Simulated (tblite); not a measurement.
C3H5OS2 (charge +1): frequency calculation

C3H5OS2, charge +1, computed with GFN2-xTB harmonic vibrations, gas phase (tblite 0.8.0).

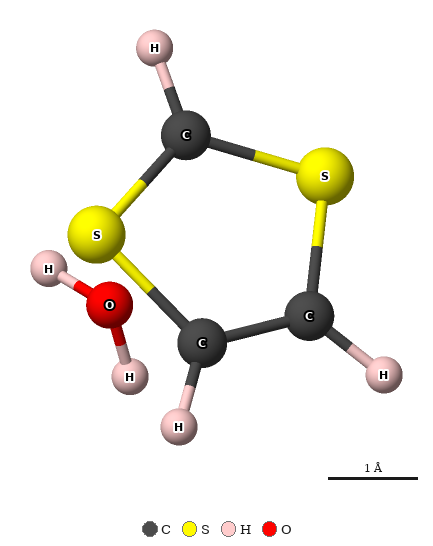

Figure 1. The structure as given in the input (ball-and-stick view, seen at a tilt).

## Input
```
{"job": {"kind": "ir", "xc": "GFN2-xTB", "basis": "xTB"}, "charge": 1, "multiplicity": 1}
C     -0.888312     0.332366    -0.435777
C     -0.200685    -0.780989    -0.755962
S      0.943502    -1.328071     0.398334
C      0.622691    -0.101214     1.494912
S     -0.516164     1.049928     1.074854
H     -1.634510     0.794463    -1.057937
H     -0.318237    -1.336912    -1.669930
H      1.149331    -0.046484     2.431785
O      1.815866     1.737902    -0.432707
H      2.011451     1.885887    -1.362370
H      2.385828     2.345046     0.048089
```

The first line tells a small driver script what to run in tblite; the rest is the geometry in Å.

Launch command:
```bash
OMP_NUM_THREADS=1 python <driver script> task.json out
```

## Log
```
mode    cm-1     km/mol
  1      18.9      0.29
  2      56.5      0.12
  3      75.8      0.18
  4     139.6      4.75
  5     259.5     64.65
  6     339.9      3.29
  7     375.4    242.67
  8     430.7      0.05
  9     493.2      0.61
 10     609.4      5.68
 11     732.8      5.59
 12     767.3     40.18
 13     771.1      8.59
 14     835.2      0.02
 15     853.1      2.13
 16     856.8      5.34
 17     939.9      8.47
 18    1065.6      3.93
 19    1118.4      5.79
 20    1194.1      5.40
 21    1480.7      0.42
 22    1547.5    170.24
 23    3120.5     22.09
 24    3122.4     49.50
 25    3133.1     23.93
 26    3612.6     50.84
 27    3625.5     25.82
ZPE 188.862  H(298)-E 213.503  G(298)-E 101.654 kJ/mol  S 375.14 J/(mol K)
```

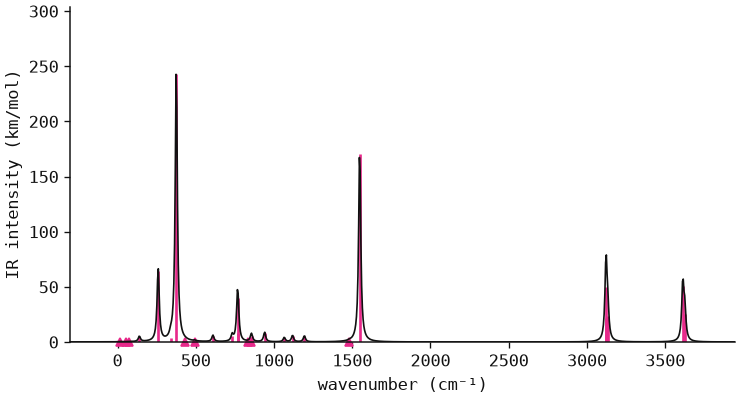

Figure 2. Harmonic infrared spectrum, unscaled: sticks (degenerate modes added up, dark ones marked on the axis) with a Lorentzian envelope of 16 cm⁻¹ full width, scaled to the tallest stick. 27 modes from 19 to 3626 cm⁻¹, none imaginary. The strongest line is at 375 cm⁻¹ (243 km/mol).

## Key numbers

```tsv
quantity	value
outcome	converged
total energy	−518.4344 eV
zero-point energy	45.1390 kcal/mol
hardware	1 CPU thread, shared host
peak memory	0.38 GiB
```

The GFN2-xTB harmonic vibrations run behind this (11 atoms in its input) took 0.27 s of wall time on one thread of Arm Neoverse V2. The machine was shared with other jobs, which can slow a run.
